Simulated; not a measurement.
# InBi (model cell, started as NiAs type), mode at q = (0.333, 0.333, 0) of 14.4i cm⁻¹, pattern of space group no. 176: energy from the parent against largest atomic shift, fitted and tested on a withheld row

System: InBi (model cell, started as NiAs type), mode at q = (0.333, 0.333, 0) of 14.4i cm⁻¹, pattern of space group no. 176, 6 In and 6 Bi in the cell. Cell as run: a = 7.243, b = 7.243, c = 7.899 Å, angles 90.0, 90.0, 60.0°, 12 atoms. From the study “What InBi (model cell, started as NiAs type) distorts into”.

Method: DFT PBEsol, scalar-relativistic, plane waves, PAW. Settings shared by all rows: cutoff 420 eV, Methfessel-Paxton occupations, smearing width 0.2 eV. Each path keeps the symmetry of its pattern, so a lower phase may lie along a pattern not tried. Spin-orbit coupling is left out, which can matter for the heavy elements here. The starting cell was built on a prototype and not taken from a measurement, so the phase need not exist.

Computed values, one withheld:

```csv
largest atomic shift (Å),energy from the parent (meV/atom)
0,0.00
0.04,-0.03
0.08,-0.12
0.14,-0.38
0.22,-0.92
0.32,-1.19
0.45,3.26
0.6,?
```

Fit the rows given and predict the energy from the parent at largest atomic shift = 0.6 Å.

**Law.** Measured from the parent, where it is zero, the energy is expanded in even powers of the amplitude, as for a mode whose two signs are alike. In symbols, E = c2 u² + c4 u⁴ + c6 u⁶, with energy from the parent in meV/atom.

**Fit.** Least squares on 6 rows gives c2 = -20.2915, c4 = -13.3159 and c6 = 953.228.

```csv
largest atomic shift (Å),computed,fit,computed − fit
0.04,-0.03,-0.032,0.002
0.08,-0.12,-0.130,0.010
0.14,-0.38,-0.396,0.016
0.22,-0.92,-0.905,-0.015
0.32,-1.19,-1.194,0.004
0.45,3.26,3.260,0.000
```

The quadratic term is negative, so the parent is unstable along this mode; the fit's minimum lies at u = 0.298 Å, 1.24 meV/atom down.

**Prediction.** At largest atomic shift = 0.6 Å the law predicts 35.443 meV/atom. The computed value is 32.08 meV/atom, 3.363 below the prediction (9.5 % of it). The row lies beyond the fitted rows, so this is an extrapolation. The miss is 340 times the rms residual of the fit, 0.010.

So the prediction fails: the law follows the fitted rows but not this one.

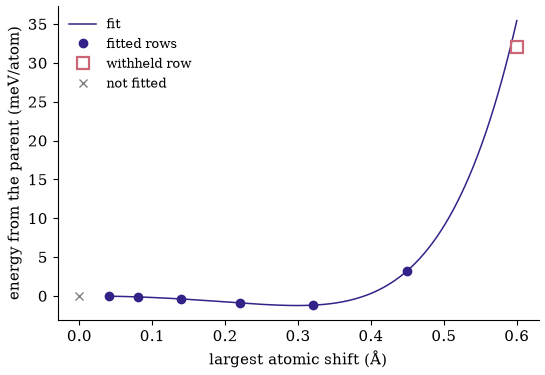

The rows, the fitted law and the withheld row.

Measured cost of this study's runs, whether or not they are used above (PBEsol, InBi, cutoff 420 eV), all on 4 threads of Intel Xeon 6975P-C (Granite Rapids), shared host:

| run | atoms | k-mesh | q-mesh | runs | wall time |
| --- | --- | --- | --- | --- | --- |
| SCF | 4 | 6×6×4 | – | 1 | 1.7 s |
| cell relaxation | 4 | 6×6×4 | – | 1 | 4.9 s |
| cell relaxation | 4 | 12×12×6 | – | 3 | 8.5 to 16 s each |
| DFPT phonons | 4 | 12×12×6 | – | 1 | 61 s |
| DFPT phonons | 4 | 12×12×6 | 3×3×2 | 1 | 7.1 min |
| SCF | 12 | 6×6×6 | – | 9 | 6.3 to 29 s each |

[Logs are printed without paths, hosts, clocks, repeated set-up lines and the standing remarks that a program may print on its own settings, such as how far it seeks lower states.]

[Hosts, paths, dates, database ids (printed as entryN), source tags and the programs' standing remarks are cut or masked in the printed files.]
